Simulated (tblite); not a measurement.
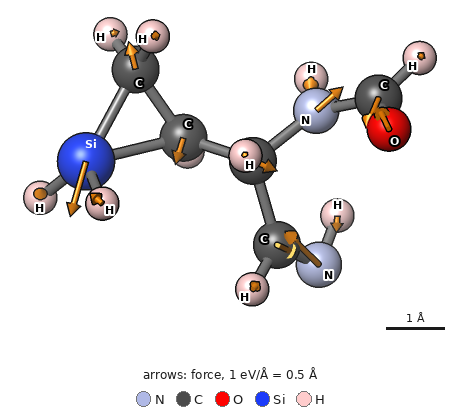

Starting geometry of C5H10N2OSi with the computed forces as orange arrows. Style: ball-and-stick. Shown face on.

Computed with tblite, GFN2-xTB geometry optimisation, gas phase. 

> Is this structure relaxed? If not, where do the atoms go?

It isn't relaxed: the largest force vector, on an N atom, is 2.57 eV/Å. The final displacements have little in common with the starting forces (cosine between the two patterns 0.16). Over 139 geometry steps the energy falls by 0.574 eV. The largest move after the best rigid fit is that of the O atom, 1.14 Å. By element the largest moves are O 1.14 Å, H 1.08 Å, C 0.56 Å, N 0.44 Å, Si 0.15 Å. Some distances before and after: C–Si 1.842 → 1.880 Å, C–N 1.289 → 1.251 Å, C–C 1.544 → 1.509 Å, C–C 1.505 → 1.538 Å. Bond angles that change, for instance: C–Si–H 105.6° → 116.8°, C–Si–H 106.6° → 117.0°, Si–C–H 113.1° → 119.4°. Among other motions, torsion angles change about C–C by about 45°, C–N by about 40°. Cost: 1.8 s on 1 thread of Arm Neoverse N1, on a shared host.
